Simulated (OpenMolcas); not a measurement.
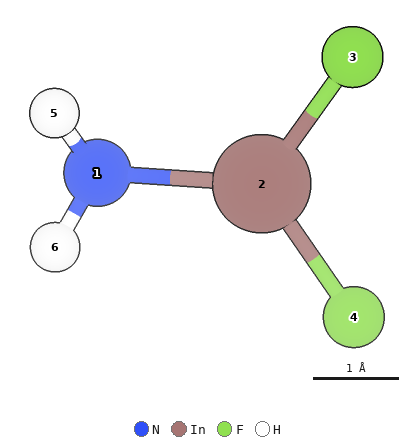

Figure 1. The input geometry (ball-and-stick view, seen at a tilt; atoms are numbered from 1 in the order of the input). Sticks mark near contacts. Bond lengths as drawn: F–In 1.94 Å, H–N 1.01 Å and In–N 2.00 Å.

Single-point calculation, with input and output: InNH₂F₂ (part 1 of 2)

System: InNH₂F₂, SMILES [NH2][In]([F])[F].
Method: HF/ANO-RCC-MB, RHF, DKH2 (OpenMolcas 26.06).

The geometry comes from this level: PBE0-D4/def2-TZVP.

## What the program printed
```
--- Start Module: gateway ---

                                              &GATEWAY

                       available to each process: 1.9 GB of memory, 1 thread

++    Symmetry information:
      ---------------------

                    Character Table for C1

                             E
                    a        1  x, y, xy, Rz, z, xz, Ry, yz, Rx, I
--

++    Basis set information:
      ----------------------

      Basis set label: N.ANO-RCC...2S1P.

      Electronic valence basis set:
      ------------------
      Associated Effective Charge   7.000000 au
      Associated Actual Charge      7.000000 au
      Nuclear Model: Point charge

      Shell  nPrim  nBasis  Cartesian Spherical Contaminant
         s      14       2        X
         p       9       1        X

      Basis set label: IN.ANO-RCC...5S4P2D.

      Electronic valence basis set:
      ------------------
      Associated Effective Charge  49.000000 au
      Associated Actual Charge     49.000000 au
      Nuclear Model: Point charge

      Shell  nPrim  nBasis  Cartesian Spherical Contaminant
         s      22       5        X
         p      19       4        X
         d      13       2                 X

      Basis set label: F.ANO-RCC...2S1P.

      Electronic valence basis set:
      ------------------
      Associated Effective Charge   9.000000 au
      Associated Actual Charge      9.000000 au
      Nuclear Model: Point charge

      Shell  nPrim  nBasis  Cartesian Spherical Contaminant
         s      14       2        X
         p       9       1        X

      Basis set label: H.ANO-RCC...1S.

      Electronic valence basis set:
      ------------------
      Associated Effective Charge   1.000000 au
      Associated Actual Charge      1.000000 au
      Nuclear Model: Point charge

      Shell  nPrim  nBasis  Cartesian Spherical Contaminant
         s       8       1        X
--

++    Molecular structure info:
      -------------------------

                    ************************************************
                    **** Cartesian Coordinates / bohr, angstrom ****
                    ************************************************

     Center  Label                x              y              z                     x              y              z
        1      N1               0.000000       0.000000       0.000000              0.000000       0.000000       0.000000
        2      IN2              0.000000       0.000000       3.775308              0.000000       0.000000       1.997807
        3      F3               3.028074       0.000000       5.825789              1.602388       0.000000       3.082875
        4      F4              -2.999121      -0.412489       5.826427             -1.587067      -0.218280       3.083212
        5      H5               1.499661       0.888397      -0.783471              0.793587       0.470120      -0.414595
        6      H6              -1.607097       0.674934      -0.783455             -0.850439       0.357160      -0.414586

                    ***************************************
                    *    InterNuclear Distances / bohr    *
                    ***************************************

               1 N1            2 IN2           3 F3            4 F4            5 H5            6 H6
    1 N1       0.000000
    2 IN2      3.775308        0.000000
    3 F3       6.565748        3.657007        0.000000
    4 F4       6.565982        3.656769        6.041293        0.000000
    5 H5       1.911037        4.880646        6.841609        8.100747        0.000000
    6 H6       1.911046        4.880637        8.100768        6.841838        3.114083        0.000000

                    *******************************************
                    *    InterNuclear Distances / angstrom    *
                    *******************************************

               1 N1            2 IN2           3 F3            4 F4            5 H5            6 H6
    1 N1       0.000000
    2 IN2      1.997807        0.000000
    3 F3       3.474444        1.935205        0.000000
    4 F4       3.474568        1.935079        3.196915        0.000000
    5 H5       1.011277        2.582726        3.620424        4.286731        0.000000
    6 H6       1.011282        2.582722        4.286742        3.620545        1.647902        0.000000

                    **************************************
                    *    Valence Bond Angles / degree    *
                    **************************************
                          Atom centers                 Phi
                      5 H5       1 N1       6 H6       109.13
--

            Nuclear Potential Energy            397.21928456 au

--- Stop Module: gateway /rc=_RC_ALL_IS_WELL_ ---

--- Start Module: seward ---

                                              &SEWARD

                       available to each process: 1.9 GB of memory, 1 thread

               SEWARD will generate:
                  Multipole Moment integrals up to order  2
                  Kinetic Energy integrals
                  Nuclear Attraction integrals (point charge)
                  One-Electron Hamiltonian integrals
                  Velocity integrals
                  Relativistic Douglas-Kroll-Hess integrals:
                    - Parametrization         : EXP
                    - DKH order of Hamiltonian: 2
                    - DKH order of Properties : 0
                         - multipole moment operators
                         - electric potential operators
                         - contact operators
                  Orbital angular momentum around (  0.0026  -0.0371   3.8693 )
                  Velocity quadrupole around (  0.0026  -0.0371   3.8693 )
                  Atomic mean-field integrals
                  Two-Electron Repulsion integrals

                   Integrals are discarded if absolute value <: 1.00E-14
                   Integral cutoff threshold is set to       <: 1.00E-16

            Nuclear Potential Energy            397.21928456 au

      Basis set specifications :
      Symmetry species         a
      Basis functions           44

--- Stop Module: seward /rc=_RC_ALL_IS_WELL_ ---
--- Module seward spent 4 seconds ---

--- Start Module: scf ---

                                                &SCF

                       available to each process: 1.9 GB of memory, 1 thread

++    Input section:
      --------------

      Header of the integral files:

      Cartesian coordinates in angstrom:
      -----------------------------------------------------
      No.  Label        X            Y            Z
      -----------------------------------------------------
       1   N1         0.00000000   0.00000000   0.00000000
       2   IN2        0.00000000   0.00000000   1.99780700
       3   F3         1.60238753   0.00000000   3.08287501
       4   F4        -1.58706653  -0.21827963   3.08321226
       5   H5         0.79358662   0.47011960  -0.41459500
       6   H6        -0.85043898   0.35715952  -0.41458642
      -----------------------------------------------------
      Nuclear repulsion energy =  397.21928456
--

++    Orbital specifications:
      -----------------------

      Symmetry species               1
                                     a
      Frozen orbitals                0
      Occupied orbitals             38
      Secondary orbitals             6
      Deleted orbitals               0
      Total number of orbitals      44
      Number of basis functions     44
--

      Molecular charge                           0.000

++    Optimization specifications:
      ----------------------------

      SCF Algorithm: Conventional
      Minimized density differences are used
      Number of density matrices in core                 5
      Maximum number of NDDO SCF iterations            400
      Maximum number of HF SCF iterations              400
      Threshold for SCF energy change             1.00E-09
      Threshold for density matrix                1.00E-04
      Threshold for Fock matrix                   1.50E-04
      Threshold for linear dependence             1.00E-09
      Threshold at which DIIS is turned on        1.50E-01
      Maximum depth in the DIIS procedure                5
      Maximum depth in the BFGS Hessian update          30
      Threshold at which QNR/C2DIIS is turned on  7.50E-02
      Threshold for Norm(delta) (QNR/C2DIIS)      1.00E-03
      All orbitals punched on: SCFORB
--

      Input vectors read from INPORB
      Orbital file label: *Guess orbitals

++ Convergence information
                                   SCF        iterations: Energy and convergence statistics

Iter     Tot. SCF        One-elec.       Two-elec.     Energy      Max Dij or  Max Fij      DNorm      TNorm      AccCon     Time
         Energy          Energy          Energy        Change      Delta Norm                                                in Sec.

 The total and one-electron energies are shifted by a value of      6000. a.u.

   1  -131.504860576 -3236.570073290  2707.845928149   0.00E+00    2.52E-01*   1.15E-01*    1.22E+01   5.52E+02   None         0.
   2  -131.669292011 -3236.840202836  2707.951626261  -1.64E-01*   7.70E-02*   5.25E-02*    1.59E+00   5.52E+02   EDIIS        0.
   3  -131.684376986 -3237.480311247  2708.576649697  -1.51E-02*   3.21E-02*   1.86E-02*    4.38E-01   5.52E+02   c2DIIS       0.
   4  -131.687124930 -3237.536260732  2708.629851239  -2.75E-03*   1.82E-02*   6.31E-03*    1.52E-01   5.52E+02   QNRc2DIIS    0.
   5  -131.687593969 -3237.661285048  2708.754406515  -4.69E-04*   8.01E-03*   3.52E-03*    2.64E-02   5.52E+02   QNRc2DIIS    0.
   6  -131.687717337 -3237.698051998  2708.791050097  -1.23E-04*   3.17E-03*   5.58E-04*    2.52E-03   5.52E+02   QNRc2DIIS    0.
   7  -131.687726510 -3237.715496899  2708.808485825  -9.17E-06*   6.77E-04    1.11E-04     1.22E-03   5.52E+02   QNRc2DIIS    0.
   8  -131.687726927 -3237.716700796  2708.809689304  -4.18E-07*   2.23E-04    3.17E-05     5.36E-04   5.52E+02   QNRc2DIIS    0.
   9  -131.687726956 -3237.716805969  2708.809794448  -2.91E-08*   1.71E-05    3.73E-06     1.49E-04   5.52E+02   QNRc2DIIS    0.
  10  -131.687726957 -3237.716808361  2708.809796840  -3.53E-10    5.81E-06    1.55E-06     8.31E-05   5.52E+02   QNRc2DIIS    0.

       Convergence after  10 Iterations
--

 *****************************************************************************************************************************
 *                                             SCF/KS-DFT Program, Final results                                             *
 *                                                       Final Results                                                       *
 *****************************************************************************************************************************

::    Total SCF energy                              -6131.6877269568
      One-electron energy                           -9237.7168083612
      Two-electron energy                            2708.8097968403
      Nuclear repulsion energy                        397.2192845641
      Kinetic energy (interpolated)                  7002.0120502840
      Virial theorem                                    0.8757036810
      Total spin, S(S+1)                                0.0000000000
      Total spin, S                                     0.0000000000
      Max non-diagonal density matrix element           0.0000052442
      Max non-diagonal Fock matrix element              0.0000007182

      All orbitals with orbital energies smaller than  E(LUMO)+0.5 are printed

++    Molecular orbitals:
      -------------------

      Title: SCF orbitals

      Molecular orbitals for symmetry species 1: a

      Basis set list:
        1 N1     1s                 10 IN2    5s                 19 IN2    2pz                28 IN2    4d0                37 F3     2pz
        2 N1     2s                 11 IN2    2px                20 IN2    3pz                29 IN2    3d1+               38 F4     1s
        3 N1     2px                12 IN2    3px                21 IN2    4pz                30 IN2    4d1+               39 F4     2s
        4 N1     2py                13 IN2    4px                22 IN2    5pz                31 IN2    3d2+               40 F4     2px
        5 N1     2pz                14 IN2    5px                23 IN2    3d2-               32 IN2    4d2+               41 F4     2py
        6 IN2    1s                 15 IN2    2py                24 IN2    4d2-               33 F3     1s                 42 F4     2pz
        7 IN2    2s                 16 IN2    3py                25 IN2    3d1-               34 F3     2s                 43 H5     1s
        8 IN2    3s                 17 IN2    4py                26 IN2    4d1-               35 F3     2px                44 H6     1s
        9 IN2    4s                 18 IN2    5py                27 IN2    3d0                36 F3     2py

  Index Energy  Occupation Coefficients ...

    1-1031.5379    2.0000          6 IN2    1s     ( 1.000),

    2 -157.9307    2.0000          7 IN2    2s     ( 1.000),

    3 -141.6359    2.0000         15 IN2    2py    ( 0.997),

    4 -141.6346    2.0000         11 IN2    2px    ( 0.998),

    5 -141.6342    2.0000         19 IN2    2pz    ( 0.999),

    6  -31.5167    2.0000          8 IN2    3s     ( 1.000),

    7  -26.0308    2.0000         16 IN2    3py    ( 0.997),

    8  -26.0264    2.0000         12 IN2    3px    ( 0.998),

    9  -26.0252    2.0000         20 IN2    3pz    ( 0.999),

   10  -26.0217    2.0000         38 F4     1s     ( 0.996),

   11  -26.0217    2.0000         33 F3     1s     ( 0.996),

   12  -17.4790    2.0000         31 IN2    3d2+   ( 0.919),

   13  -17.4784    2.0000         23 IN2    3d2-   ( 0.990),

   14  -17.4774    2.0000         25 IN2    3d1-   ( 0.993),

   15  -17.4743    2.0000         29 IN2    3d1+   ( 0.997),

   16  -17.4742    2.0000         27 IN2    3d0    ( 0.927),

   17  -15.5054    2.0000          1 N1     1s     ( 1.000),

   18   -5.4353    2.0000          9 IN2    4s     ( 1.000),

   19   -3.7167    2.0000         17 IN2    4py    ( 0.997),

   20   -3.7128    2.0000         13 IN2    4px    ( 0.997),

   21   -3.7120    2.0000         21 IN2    4pz    (-0.999),

   22   -1.4500    2.0000         34 F3     2s     ( 0.653),    39 F4     2s     ( 0.681),

   23   -1.4488    2.0000         34 F3     2s     (-0.679),    39 F4     2s     ( 0.651),

   24   -1.1835    2.0000          2 N1     2s     ( 0.479),    28 IN2    4d0    ( 0.754),

   25   -1.1454    2.0000         24 IN2    4d2-   ( 0.987),

   26   -1.1448    2.0000         26 IN2    4d1-   (-0.977),

   27   -1.1394    2.0000         32 IN2    4d2+   ( 0.961),

   28   -1.1317    2.0000         30 IN2    4d1+   ( 0.967),

   29   -1.0884    2.0000          2 N1     2s     (-0.600),    28 IN2    4d0    ( 0.633),

   30   -0.6588    2.0000          3 N1     2px    ( 0.603),    43 H5     1s     ( 0.417),    44 H6     1s     (-0.417),

   31   -0.6110    2.0000          5 N1     2pz    (-0.368),    10 IN2    5s     (-0.478),    35 F3     2px    ( 0.318),    37 F3     2pz    ( 0.254),
                                  40 F4     2px    (-0.317),    42 F4     2pz    ( 0.254),

   32   -0.5514    2.0000         35 F3     2px    (-0.519),    37 F3     2pz    ( 0.312),    40 F4     2px    ( 0.511),    42 F4     2pz    ( 0.312),

   33   -0.5372    2.0000         36 F3     2py    ( 0.662),    41 F4     2py    ( 0.654),

   34   -0.5330    2.0000         37 F3     2pz    (-0.668),    42 F4     2pz    ( 0.667),

   35   -0.5197    2.0000         36 F3     2py    (-0.708),    41 F4     2py    ( 0.704),

   36   -0.4966    2.0000          2 N1     2s     ( 0.264),     4 N1     2py    (-0.385),     5 N1     2pz    ( 0.347),    37 F3     2pz    ( 0.524),
                                  42 F4     2pz    ( 0.525),

   37   -0.4940    2.0000         35 F3     2px    ( 0.685),    40 F4     2px    ( 0.681),

   38   -0.4333    2.0000          4 N1     2py    ( 0.764),     5 N1     2pz    ( 0.446),

   39    0.0590    0.0000         18 IN2    5py    (-0.962),

   40    0.1012    0.0000         10 IN2    5s     ( 0.991),

   41    0.2171    0.0000         14 IN2    5px    ( 1.137),

   42    0.2700    0.0000          2 N1     2s     (-0.802),    22 IN2    5pz    (-1.152),

--

++    Molecular charges:
      ------------------

      Mulliken charges per centre and basis function type
      ---------------------------------------------------
```

Run time: the OpenMolcas run behind this (6 atoms in its input) took 5.7 s of wall time on one thread of Intel Xeon 6975P-C (Granite Rapids). The command was `pymolcas step1.input > step1.log`. The host was shared with other jobs, which can slow a run.
